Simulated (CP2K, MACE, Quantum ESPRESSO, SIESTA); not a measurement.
# Pressure against volume in wurtzite SiC, size series (36 atoms), QE, PBE

The structure is hexagonal, space group P6_3mc (No. 186). The conventional cell has a = 3.076 Å, b = 3.076 Å, c = 5.048 Å, α = 90.00°, β = 90.00°, γ = 120.00°. Nearest to Si lie 4 C at 1.88 to 1.89 Å. Nearest to C lie 4 Si at 1.88 to 1.89 Å. Wurtzite SiC (a = 3.076 Å, c = 5.048 Å), 3 x 3 x 1 conventional cells; ideal positions. Then the atoms were relaxed with MACE MPA-0 medium in the fixed cell. Farther neighbours are not listed.

Calculated with Quantum ESPRESSO 7.5: PBE; plane waves, SSSP efficiency, 45/360 Ry; k-points 1×1×2. The unchanged cell has V0 = 10.341 Å³ an atom and P0 = 4.456 GPa. It is scaled evenly, with fractional positions held.

```
volume (Å³/atom)  pressure (GPa)
          9.7205           20.46
          10.031           11.89
          10.651          -1.967
          10.961               ?
```

Task: Fit a second-order expansion in ln V to the rows given and extrapolate to the withheld row.

Worked fit:

To second order in u = ln(V/V0), P = P0 − B u + ½ B B′ u², with B the bulk modulus at V0 and B′ its pressure derivative. So v = (P − P0)/u is a line in u, with intercept −B and slope ½ B B′.

```
         u   v (GPa)
-0.0618754  -258.702
-0.0304592  -243.953
 0.0295588  -217.296
```

With n = 3: mean u = -0.0209253, mean v = -239.983, Σ(u − ū)² = 0.0043165, Σ(u − ū)(v − v̄) = 1.9497. Slope b = 1.9497 / 0.0043165 = 451.70; intercept a = v̄ − b ū = -230.53.

So B = 231 GPa and B′ = 2b/B = 3.9. At the withheld volume u = 0.05827, v = a + b u = -204.2 GPa, and P = P0 + u v.

Prediction at 10.961: -7.443 GPa. The run gave -7.521 GPa, so the fit is high by 0.078 GPa (1.0 % of the value).

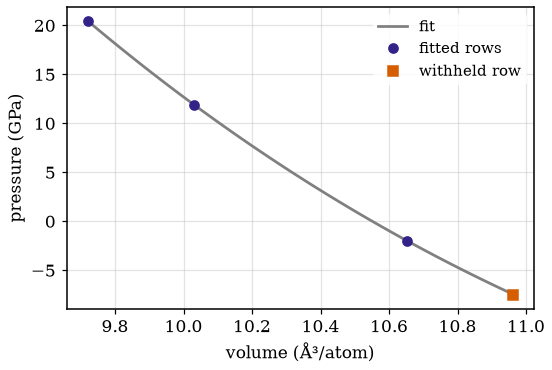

The fit, the rows that it rests on and the withheld row.

B′ = 3.9 rests on three points. Among the rows given, the largest miss of the fit is at 9.7205, by 0.014 GPa (0.049 % of the range of the table).

Limits: Static cells at zero temperature, with the cell shape held.

Wall times in the study that this comes from, which may hold more runs than are used here (SiC, 36 atoms), on shared hosts:

| program | run | level | k-mesh | hardware | runs | wall time |
| --- | --- | --- | --- | --- | --- | --- |
| Quantum ESPRESSO's pw.x | SCF | PBE | 1×1×2 | 1 thread of Arm Neoverse V2 | 5 | 1.7 to 2 min each |

[Logs are printed without paths, hosts, clocks, repeated set-up lines and the standing remarks that a program may print on its own settings, such as how far it seeks lower states.]

[Hosts, paths, dates, database ids (printed as entryN), source tags and the programs' standing remarks are cut or masked in the printed files.]
